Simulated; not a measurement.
**A correction line for B3LYP-D4/def2-TZVPP: atomisation energy**

The atomisation energy (no zero-point term) in kJ/mol of 7 molecular compounds of N: x at B3LYP-D4/def2-TZVPP, y at CCSD(T)/CBS estimate. Shapes, held fixed at every level: PBE0-D4/def2-TZVP. Flexible molecules stand in one conformer, not always the lowest. Programs: an electronic-structure code.

| molecule | x (kJ/mol) | y (kJ/mol) |
| --- | --- | --- |
| CH7Cl2NSi2 (SMILES CN([SiH2]Cl)[SiH2]Cl) | 4446 | 4466 |
| C2H8ClNSi (SMILES CCN[SiH2]Cl) | 4691 | ? |
| C3H9N (trimethylamine) | 4878 | 4857 |
| C3H8BN (SMILES BN(C)C=C) | 5191 | 5145 |
| C4H15NSi2 (SMILES CC(C)(C)N([SiH3])[SiH3]) | 8018 | 8015 |
| C6H15NSi (SMILES C=CCN([SiH3])C(C)C) | 8913 | 8888 |
| C7H17N (n-tert-butylisopropylamine) | 9843 | 9828 |

**Question.** Fit y = c + s·x to the known rows and predict y for C2H8ClNSi.

**Answer.** 
1. Means of the 6 rows: x = 6881.50, y = 6866.5.
2. Σ(Δx)² = 26992570, Σ(Δx·Δy) = 26965076, so the slope is 26965076/26992570 = 0.99898.
3. Intercept: 6866.5 − (0.99898) × 6881.50 = -8.0. The largest residual of the fit is 33.
4. C2H8ClNSi: -8.0 + 0.99898 × 4691 = 4678 kJ/mol.

CCSD(T)/CBS estimate gives 4692 kJ/mol, so the prediction is off by -14 kJ/mol, within the largest residual. Uncorrected, B3LYP-D4/def2-TZVPP misses it by -1 kJ/mol, and the other rows by 22 on average. The line makes this one worse. Left out in turn, the other rows are missed by 24 kJ/mol on average, worse than no correction. The CBS estimate extrapolates MP2 from def2-TZVPP and def2-QZVPP and adds CCSD(T) − MP2 in the triple-zeta set, cores frozen.

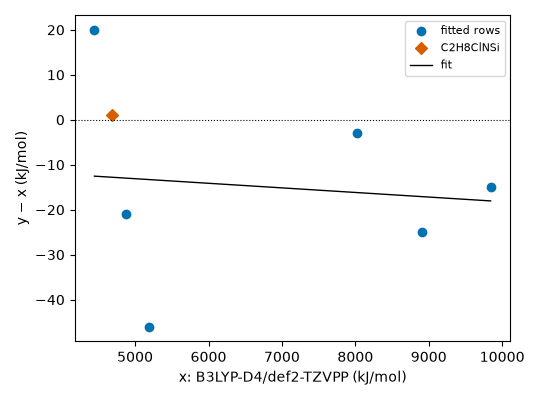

The correction y − x against x, with the fitted line and the withheld molecule.

Run times: 7 of the runs behind this (B3LYP-D4/def2-TZVPP single point; inputs of 13 to 25 atoms) took 4.1 to 12 s of wall time each (median 5 s), on 2 to 6 threads of various AMD EPYC and Intel Xeon processors (where recorded), plus one NVIDIA H100 GPU for 4 of the runs. Launch command of the longest: `dft run in.yaml --threads 4 --pin off --events-out ev --progress --plain --max-ram 66560MiB --backend cuda --devices 0, --max-vram 37GiB`. Some hosts and some GPUs were shared with other jobs. The program was a development build.
